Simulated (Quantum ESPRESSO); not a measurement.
# Band extrema and thermoelectric coefficients of ZnS (4H polytype, cell built by hand), part 5 of 7

How do electrons and holes move in ZnS (4H polytype, cell built by hand)? Find the band edges, their curvature and the transport coefficients against doping.

Quantum ESPRESSO 7.5; DFT PBEsol, scalar-relativistic, plane waves, GBRV ultrasoft pseudopotentials.

So far, gap on the ground-state mesh (eV): step 2 (a first look on a coarse mesh) 2.00; step 3 (relaxation) 2.13. The relaxed cell has a = 3.781, c = 12.380 Å (conventional setting).

### Step 6. Bands along a path

The levels are followed along a path through the zone.

A path through the symmetry points, for the eye.

Contents of bands.in:

```
&control
  verbosity = 'high'
   calculation = 'bands'
   prefix = 'x'
   outdir = './tmp'
   pseudo_dir = './pseudo'
/
&system
  nbnd = 66
   ibrav = 0
   nat = 8
   ntyp = 2
   ecutwfc = 45.0
   ecutrho = 270.0
   occupations = 'fixed'
/
&electrons
  diago_full_acc = .true.
  diago_thr_init = 1.0d-9
   conv_thr = 1.0d-12
   mixing_beta = 0.7
   electron_maxstep = 100
/
ATOMIC_SPECIES
 Zn     65.3800  Zn.upf
 S      32.0600  S.upf
CELL_PARAMETERS angstrom
     3.780562249    0.000000000    0.000000000
    -1.890281124    3.274062948    0.000000000
     0.000000000    0.000000000   12.379784725
ATOMIC_POSITIONS crystal
 Zn     0.666666667   0.333333333   0.000074356
 Zn     0.000000000   0.000000000   0.250146544
 Zn     0.333333333   0.666666667   0.500074356
 Zn     0.000000000   0.000000000   0.750146544
 S      0.666666667   0.333333333   0.187568864
 S      0.000000000   0.000000000   0.437210236
 S      0.333333333   0.666666667   0.687568864
 S      0.000000000   0.000000000   0.937210236
K_POINTS crystal
 75
   0.000000000  0.000000000  0.000000000 1
   0.062500000  0.000000000  0.000000000 1
   0.125000000  0.000000000  0.000000000 1
   0.187500000  0.000000000  0.000000000 1
   0.250000000  0.000000000  0.000000000 1
   0.312500000  0.000000000  0.000000000 1
   0.375000000  0.000000000  0.000000000 1
   0.437500000  0.000000000  0.000000000 1
      [... 67 more points cut here ...]
```

On the command line:

```bash
OMP_NUM_THREADS=1 mpirun -n 4 pw.x -nk 4 -in bands.in > bands.out
```

What it wrote:

```text
[banner, memory and clock lines left out]
Program PWSCF v.7.5

     Atomic positions and unit cell read from directory:
     ./tmp/x.save/

     Message from routine setup:
     using ibrav=0 with symmetry is DISCOURAGED, use correct ibrav instead

     G-vector sticks info

     bravais-lattice index     =            0
     lattice parameter (alat)  =       7.1442  a.u.
     unit-cell volume          =    1034.0776 (a.u.)^3
     number of atoms/cell      =            8
     number of atomic types    =            2
     number of electrons       =       104.00
     number of Kohn-Sham states=           66
     kinetic-energy cutoff     =      45.0000  Ry
     charge density cutoff     =     270.0000  Ry
     Exchange-correlation= SLA  PW   PSX  PSC
                           (   1   4  10   8   0   0   0)

     celldm(1)=   7.144227  celldm(2)=   0.000000  celldm(3)=   0.000000
     celldm(4)=   0.000000  celldm(5)=   0.000000  celldm(6)=   0.000000

     crystal axes: (cart. coord. in units of alat)
               a(1) = (   1.000000   0.000000   0.000000 )
               a(2) = (  -0.500000   0.866025   0.000000 )
               a(3) = (   0.000000   0.000000   3.274588 )

     reciprocal axes: (cart. coord. in units 2 pi/alat)
               b(1) = (  1.000000  0.577350 -0.000000 )
               b(2) = (  0.000000  1.154701  0.000000 )
               b(3) = (  0.000000 -0.000000  0.305382 )

     PseudoPot. # 1 for Zn read from file:
     ./pseudo/Zn.upf
     Pseudo is Ultrasoft, Zval = 20.0
     Using radial grid of  943 points,  6 beta functions with:
                l(1) =   0
                l(2) =   0
                l(3) =   1
                l(4) =   1
                l(5) =   2
                l(6) =   2
     Q(r) pseudized with  8 coefficients,  rinner =    1.100   1.100   1.100
                                                       1.100   1.100

     PseudoPot. # 2 for S  read from file:
     ./pseudo/S.upf
     Pseudo is Ultrasoft + core correction, Zval =  6.0
     Using radial grid of  907 points,  6 beta functions with:
                l(1) =   0
                l(2) =   0
                l(3) =   1
                l(4) =   1
                l(5) =   2
                l(6) =   2
     Q(r) pseudized with  8 coefficients,  rinner =    1.300   1.300   1.300
                                                       1.300   1.300

     atomic species   valence    mass     pseudopotential
     Zn               20.00    65.38000     Zn( 1.00)
     S                 6.00    32.06000     S ( 1.00)

     12 Sym. Ops. (no inversion) found ( 6 have fractional translation)

   Cartesian axes

     site n.     atom                  positions (alat units)
         1        Zn     tau(   1) = (   0.5000000   0.2886751   0.0002435  )
         2        Zn     tau(   2) = (   0.0000000   0.0000000   0.8191269  )
         3        Zn     tau(   3) = (  -0.0000000   0.5773503   1.6375376  )
         4        Zn     tau(   4) = (   0.0000000   0.0000000   2.4564211  )
         5        S      tau(   5) = (   0.5000000   0.2886751   0.6142108  )
         6        S      tau(   6) = (   0.0000000   0.0000000   1.4316835  )
         7        S      tau(   7) = (  -0.0000000   0.5773503   2.2515049  )
         8        S      tau(   8) = (   0.0000000   0.0000000   3.0689776  )

   Crystallographic axes

     site n.     atom                  positions (cryst. coord.)
         1        Zn     tau(   1) = (  0.6666667  0.3333333  0.0000744  )
         2        Zn     tau(   2) = (  0.0000000  0.0000000  0.2501465  )
         3        Zn     tau(   3) = (  0.3333333  0.6666667  0.5000744  )
         4        Zn     tau(   4) = (  0.0000000  0.0000000  0.7501465  )
         5        S      tau(   5) = (  0.6666667  0.3333333  0.1875689  )
         6        S      tau(   6) = (  0.0000000  0.0000000  0.4372102  )
         7        S      tau(   7) = (  0.3333333  0.6666667  0.6875689  )
         8        S      tau(   8) = (  0.0000000  0.0000000  0.9372102  )

     number of k points=    75
                       cart. coord. in units 2pi/alat
        k(    1) = (   0.0000000   0.0000000   0.0000000), wk =   0.0266667
        k(    2) = (   0.0625000   0.0360844   0.0000000), wk =   0.0266667
        k(    3) = (   0.1250000   0.0721688   0.0000000), wk =   0.0266667
        k(    4) = (   0.1875000   0.1082532   0.0000000), wk =   0.0266667
        k(    5) = (   0.2500000   0.1443376   0.0000000), wk =   0.0266667
        k(    6) = (   0.3125000   0.1804220   0.0000000), wk =   0.0266667
        [...]

                       cryst. coord.
        k(    1) = (   0.0000000   0.0000000   0.0000000), wk =   0.0266667
        k(    2) = (   0.0625000   0.0000000   0.0000000), wk =   0.0266667
        k(    3) = (   0.1250000   0.0000000   0.0000000), wk =   0.0266667
        k(    4) = (   0.1875000   0.0000000   0.0000000), wk =   0.0266667
        k(    5) = (   0.2500000   0.0000000   0.0000000), wk =   0.0266667
        k(    6) = (   0.3125000  -0.0000000   0.0000000), wk =   0.0266667
        [...]

     Dense  grid:    77457 G-vectors     FFT dimensions: (  40,  40, 128)

     Smooth grid:    42147 G-vectors     FFT dimensions: (  32,  32, 100)

     Dynamical RAM for                 wfc:       5.31 MB

     Dynamical RAM for     wfc (w. buffer):       5.31 MB

     Dynamical RAM for           str. fact:       2.36 MB

     Dynamical RAM for           local pot:       0.00 MB

     Dynamical RAM for          nlocal pot:      11.58 MB

     Dynamical RAM for                qrad:       2.64 MB

     Dynamical RAM for          rho,v,vnew:       8.23 MB

     Dynamical RAM for           G-vectors:       4.75 MB

     Dynamical RAM for          h,s,v(r/c):       0.80 MB

     Dynamical RAM for          <psi|beta>:       0.15 MB

     Dynamical RAM for                 psi:      10.62 MB

     Dynamical RAM for                hpsi:      10.62 MB

     Dynamical RAM for                spsi:      10.62 MB

     Dynamical RAM for      wfcinit/wfcrot:      10.72 MB

     Dynamical RAM for           addusdens:      57.03 MB

     The potential is recalculated from file :
     ./tmp/x.save/charge-density

     Starting wfcs are   68 randomized atomic wfcs

     Band Structure Calculation
     Davidson diagonalization with overlap

     Computing kpt #:     1  of    19 on this pool

     Computing kpt #:     2  of    19 on this pool

     Computing kpt #:     3  of    19 on this pool

     Computing kpt #:     4  of    19 on this pool

     Computing kpt #:     5  of    19 on this pool

     Computing kpt #:     6  of    19 on this pool

     Computing kpt #:     7  of    19 on this pool

     Computing kpt #:     8  of    19 on this pool

     Computing kpt #:     9  of    19 on this pool

     Computing kpt #:    10  of    19 on this pool

     Computing kpt #:    11  of    19 on this pool

     Computing kpt #:    12  of    19 on this pool

     Computing kpt #:    13  of    19 on this pool

     Computing kpt #:    14  of    19 on this pool

     Computing kpt #:    15  of    19 on this pool

     Computing kpt #:    16  of    19 on this pool

     Computing kpt #:    17  of    19 on this pool

     Computing kpt #:    18  of    19 on this pool

     Computing kpt #:    19  of    19 on this pool

     ethr =  1.00E-09,  avg # of iterations = 35.8

     End of band structure calculation

          k = 0.0000 0.0000 0.0000 (  5275 PWs)   bands (ev):

  -117.5946-117.5946-117.5866-117.5866 -71.9241 -71.9241 -71.9241 -71.9241
   -71.9227 -71.9227 -71.9162 -71.9160 -71.9156 -71.9156 -71.9156 -71.9156
    -6.3039  -5.8545  -5.8435  -5.2987   0.5801   0.5882   0.5882   0.5911
     0.6117   0.6299   0.6299   0.6542   0.6542   0.6929   0.6929   1.0931
     1.0931   1.1014   1.1014   1.1334   1.1334   1.1512   1.1512   1.3061
     1.5151   4.1065   4.1296   6.1465   6.1465   6.5760   6.5760   6.5886
     6.5886   7.0340   7.0803   7.0803   9.2109  10.2083  10.4308  10.6823
    13.2797  13.2797  13.3981  13.5957  13.5957  13.8267  13.9170  14.0953
    14.0953  14.2498

          k = 0.0625 0.0361 0.0000 (  5285 PWs)   bands (ev):

  -117.5946-117.5946-117.5866-117.5866 -71.9241 -71.9241 -71.9241 -71.9241
   -71.9228 -71.9227 -71.9162 -71.9161 -71.9156 -71.9156 -71.9156 -71.9156
    -6.2754  -5.8307  -5.8197  -5.2825   0.5821   0.5868   0.5899   0.5940
     0.5997   0.6369   0.6458   0.6609   0.6613   0.6945   0.7013   1.0863
     1.0889   1.1038   1.1053   1.1216   1.1328   1.1348   1.1530   1.3325
     1.5543   4.1025   4.1253   5.9110   6.0760   6.3749   6.3953   6.5228
     6.5330   6.7916   6.9981   7.0452   9.4823  10.4324  10.6425  10.8938
    13.1471  13.2774  13.3573  13.4387  13.5309  13.7150  13.9679  14.1420
    14.1687  14.3922

          k = 0.1250 0.0722 0.0000 (  5281 PWs)   bands (ev):

  -117.5946-117.5946-117.5866-117.5866 -71.9241 -71.9241 -71.9241 -71.9240
   -71.9228 -71.9228 -71.9162 -71.9161 -71.9156 -71.9156 -71.9156 -71.9156
    -6.1921  -5.7617  -5.7506  -5.2364   0.5687   0.5793   0.5967   0.6040
[...]
14.4128  14.7076

          k = 0.1875 0.1083 0.0000 (  5293 PWs)   bands (ev):

  -117.5946-117.5946-117.5866-117.5866 -71.9241 -71.9241 -71.9241 -71.9241
[...]
12.4026  12.5202  13.1097  13.7649  13.7998  13.8228  14.1275  14.5215
    14.7859  15.0496

     [... levels at further points cut ...]
          k = 0.3333 0.5774 0.0000 (  5250 PWs)   bands (ev):

  -117.5945-117.5945-117.5866-117.5866 -71.9241 -71.9241 -71.9241 -71.9241
   -71.9228 -71.9228 -71.9162 -71.9161 -71.9157 -71.9157 -71.9156 -71.9156
    -5.0593  -5.0412  -5.0346  -5.0346   0.6614   0.6614   0.7150   0.7600
     0.7600   0.8231   0.8612   0.8612   0.9886   1.0245   1.0412   1.0412
     1.0811   1.0811   1.1320   1.1320   1.3458   1.4173   1.4173   1.4687
     2.1633   2.2382   2.2382   2.6289   3.4079   3.4079   4.4473   4.4473
     4.6301   5.2026   5.2026   5.6629  11.5185  11.8657  11.8657  12.1735
    12.1735  13.0479  13.9199  13.9199  14.4199  14.9918  15.4342  15.4342
    16.5691  16.5696

     XML data file, pseudopotentials, collected wavefunctions
```

It took 88 s on 4 MPI ranks of Arm Neoverse V2, shared host; peak memory 0.12 GiB; 5.8 min of CPU time.

Electronic bands along the path, in eV, zero at the Fermi or highest occupied level of the dense run; v1 is the highest filled band, c1 the lowest empty one:

```csv
point,v4,v3,v2,v1,c1,c2,c3,c4
Γ,-0.49,-0.05,0.00,0.00,2.13,3.13,3.35,3.60
M,-1.70,-1.68,-1.19,-0.93,3.18,3.19,3.62,4.21
K,-2.45,-1.88,-1.88,-1.42,4.44,4.79,4.79,5.09
Γ,-0.49,-0.05,0.00,0.00,2.13,3.13,3.35,3.60
A,-0.15,-0.15,-0.15,-0.15,3.00,3.00,3.26,3.26
L,-1.61,-1.61,-1.17,-1.17,3.55,3.55,3.92,3.92
H,-1.93,-1.93,-1.72,-1.72,4.20,4.20,5.20,5.20
A,-0.15,-0.15,-0.15,-0.15,3.00,3.00,3.26,3.26
jump to L,-1.61,-1.61,-1.17,-1.17,3.55,3.55,3.92,3.92
M,-1.70,-1.68,-1.19,-0.93,3.18,3.19,3.62,4.21
jump to H,-1.93,-1.93,-1.72,-1.72,4.20,4.20,5.20,5.20
K,-2.45,-1.88,-1.88,-1.42,4.44,4.79,4.79,5.09
```

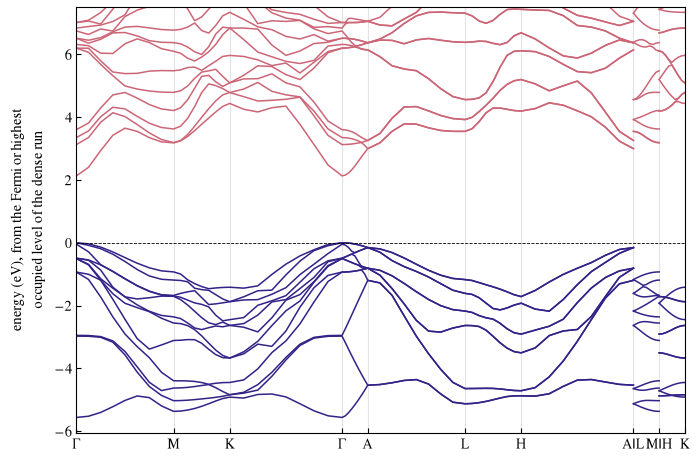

Electronic bands along the path; lines of filled and empty bands in two colours.

The path shows a direct gap of 2.13 eV (valence top at Γ, conduction bottom at Γ).

(Part 5 of 7 ends here.)

[Launcher and loader lines and one remark on files are left out of these logs.]

[Logs are printed without paths, hosts, clocks, repeated set-up lines and the standing remarks that a program may print on its own settings, such as how far it seeks lower states.]

[Hosts, paths, dates, database ids (printed as entryN), source tags and the programs' standing remarks are cut or masked in the printed files.]
